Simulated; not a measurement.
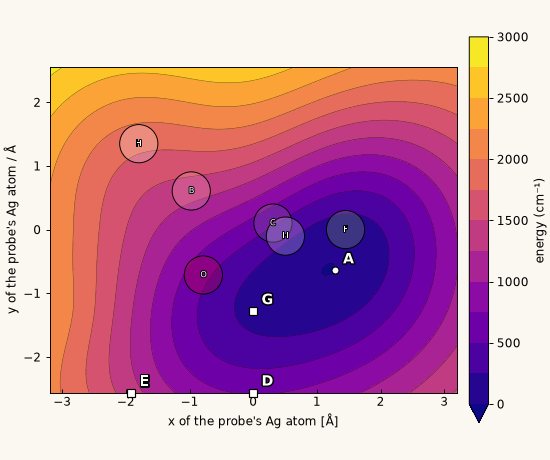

CH₂BFO (SMILES FC1BO1) with the probe Ag+. The probe is moved over a plane parallel to the molecule's main plane, 3.70 Å above it. First axis: x of the probe's Ag atom. Second axis: y of the probe's Ag atom. Nothing is relaxed (molecule and probe rigid). The scan uses an 11 × 9 grid. Points are written as (first, second). All energies are given in cm⁻¹ relative to the lowest grid point. These are results of RKS B3LYP-D4/def2-SVP, not measurements.

The picture shows filled contours, labelled circles for the molecule's atoms, projected on the plane, lettered points. Between grid points the surface is interpolated.

**Is D the lowest point of the computed grid?**

No. D lies 731 cm⁻¹ above the lowest grid point, which is at (1.28 Å, −0.64 Å) [nearest 1 F at 3.52 Å].

**Rank the lettered points by energy, lowest first.**

A (0 cm⁻¹), G (176 cm⁻¹), D (731 cm⁻¹), E (1359 cm⁻¹).

Run time: the run behind this (7 atoms in its input) needed 11 min of wall time on one thread of Arm Neoverse V1. The host was shared with other jobs. The program was a development build.
